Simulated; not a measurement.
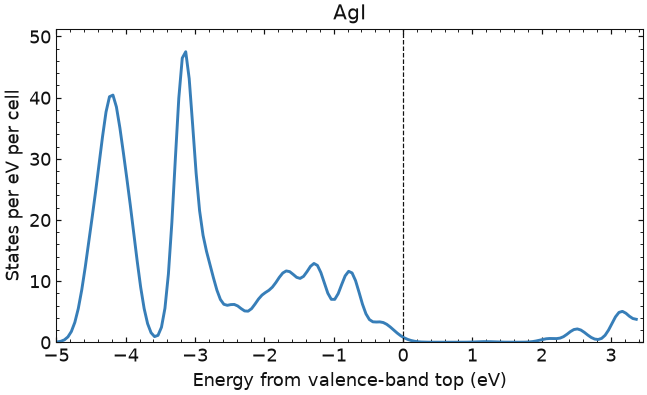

Density of states. Energies are counted from the top of the valence band. The curve is built from the levels of the k mesh with Gaussians 0.3 eV wide, which also blur the band edges.

This input was run:

```
crystal:
  lattice:
    - [6.4498738358, 0.0, 0.0]
    - [0.0, 6.4498738358, 0.0]
    - [0.0, 0.0, 6.4498738358]
  atoms:
    - { symbol: Ag, position: [1.0001604087, 0.4998395913, 0.5001604087] }
    - { symbol: Ag, position: [0.4998395913, 0.5001604087, 1.0001604087] }
    - { symbol: Ag, position: [0.5001604087, 1.0001604087, 0.4998395913] }
    - { symbol: Ag, position: [-0.0001604087, -0.0001604087, -0.0001604087] }
    - { symbol: I, position: [0.2500074887, 0.2499925113, 0.7500074887] }
    - { symbol: I, position: [0.2499925113, 0.7500074887, 0.2500074887] }
    - { symbol: I, position: [0.7500074887, 0.2500074887, 0.2499925113] }
    - { symbol: I, position: [0.7499925113, 0.7499925113, 0.7499925113] }
kpoints:
  mp_grid: { grid: [4, 4, 4] }
  band_path:
    path:
      - [0.0, 0.0, 0.0]
      - [0.0, 0.5, 0.0]
      - [0.5, 0.5, 0.0]
      - [0.5, 0.5, 0.5]
      - [0.5, 0.0, 0.0]
    npoints: 1
hamiltonian:
  xc: pbesol
scf:
  occupations: { method: fermi_dirac, width: 0.03 }
  n_extra_bands: 6
output:
  forces: true
  stress: true
  eigenvalues: true
  write_density: true
  write_potential: true
  elf: true
  volumetric_format: npy
```

Run as:
```bash
dft run input.yaml --threads 2 --pin off --max-ram 29491MiB --backend cpu --events-out ev --progress --plain --runs-dir out
```

> Metal or insulator, going by the density of states?

There is a gap; over the k points computed it is 1.20 eV (direct among those points).

Spin-orbit coupling is left out, which matters for I.

Run time: the PBEsol single point behind this (8 atoms in its input) took 17 s on 2 threads of AMD EPYC 7R13 (Zen 3), with a peak memory of 0.68 GiB. The host was shared, so the time is rough. The program was a development build.
